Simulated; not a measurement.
# Hf/AlN/TaC, plane by plane

A film of AlN between Hf and TaC, with empty space beyond the electrodes. The picture shows the structure after relaxing the atoms with PBE.

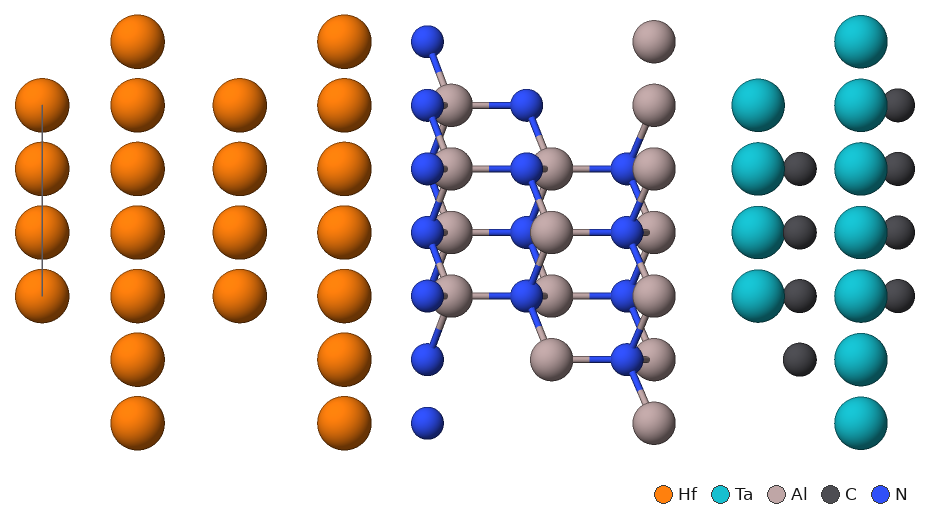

AlN has the zinc-blende structure here. Left to right the picture shows four planes of Hf, six planes that each hold Al or N, and four planes of TaC. From its first to its last plane the AlN film measures 5.70 Å. Next to it the electrodes' nearest planes stand 2.09 Å away on the left and 2.62 Å on the right. To share one net in the plane, the materials are stretched (+) or compressed (−) along the interface: AlN by +2.9 % and TaC by +1.0 %.

```
plane  atoms  distance to the next (Å)
    1   1 Hf                      2.40
    2   1 Hf                      2.57
    3   1 Hf                      2.63
    4   1 Hf                      2.09
    5    1 N                      0.60
    6   1 Al                      1.90
    7    1 N                      0.63
    8   1 Al                      1.90
    9    1 N                      0.68
   10   1 Al                      2.62
   11   1 Ta                      1.05
   12    1 C                      1.54
   13   1 Ta                      0.93
   14    1 C
```

Run time: 60 s on 4 threads of Arm Neoverse V1, shared host (relaxation of atoms, PBE, Hf4Ta2Al3C2N3, 14 atoms, k-mesh 8×8×1, cutoff 420 eV).
